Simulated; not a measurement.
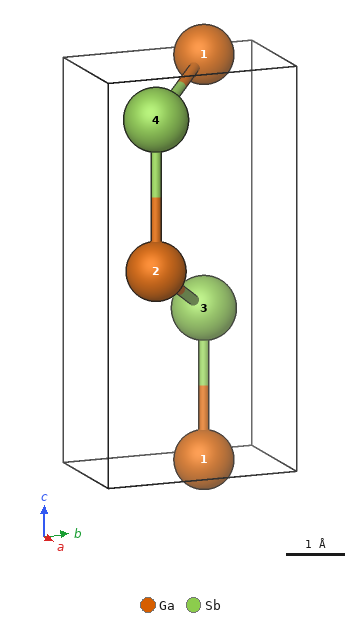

**Figure 1.** The structure as given in the input (ball-and-stick view of the cell of the calculation, seen slightly off an axis; atoms are numbered from 1 in the order of the input). Near neighbours in the crystal (not all of them lie inside the picture): Ga has 4 Sb at 2.65 to 2.66 Å; Sb has 4 Ga at 2.65 to 2.66 Å.

GaSb: single-point calculation

- system: GaSb (P6₃mc, 4 atoms in the cell)
- method: DFT, PBE, plane waves, PAW

The structure was built on a prototype by a generator. The geometry comes from this level: r2SCAN.

The input
```yaml
crystal:
  lattice:
    - [4.3236388108, 0.0, 0.0]
    - [-2.1618194054, 3.7443810469, 0.0]
    - [0.0, 0.0, 7.1199593586]
  atoms:
    - { symbol: Ga, position: [0.3333333333, 0.6666666667, 0.0004501398] }
    - { symbol: Ga, position: [0.6666666667, 0.3333333333, 0.5004501398] }
    - { symbol: Sb, position: [0.3333333333, 0.6666666667, 0.3745498602] }
    - { symbol: Sb, position: [0.6666666667, 0.3333333333, 0.8745498602] }
kpoints:
  mp_grid: { grid: [6, 6, 4] }
hamiltonian:
  xc: pbe
scf:
  occupations: { method: fermi_dirac, width: 0.02 }
  n_extra_bands: 5
  max_iter: 61
output:
  forces: true
  stress: true
  eigenvalues: true
total_charge: 100
```

Launch command:
```bash
dft run input.yaml --threads 4 --pin off --max-ram 3686MiB --backend cpu --events-out ev --progress --plain --runs-dir out
```

What the program printed
```
Error: inconsistent input (total_charge): 100 leaves -44.000 electrons of the 56 valence electrons — a charged cell must keep at least one electron
```

Outcome

```json
{"quantity": "outcome", "value": "refused by the program"}
{"quantity": "space group (tolerance 0.01 Å)", "value": "P6₃mc (186)"}
{"quantity": "hardware", "value": "4 CPU threads, shared host"}
```

Some settings of this run were drawn to be unusual or wrong. The program refused the input: “inconsistent input (total_charge): 100 leaves -44.000 electrons of the 56 valence electrons — a charged cell must keep at least one electron”

The run behind this (4 atoms in its input) lasted 0.04 s of wall time on 4 threads (processor not recorded). The program was a development build.
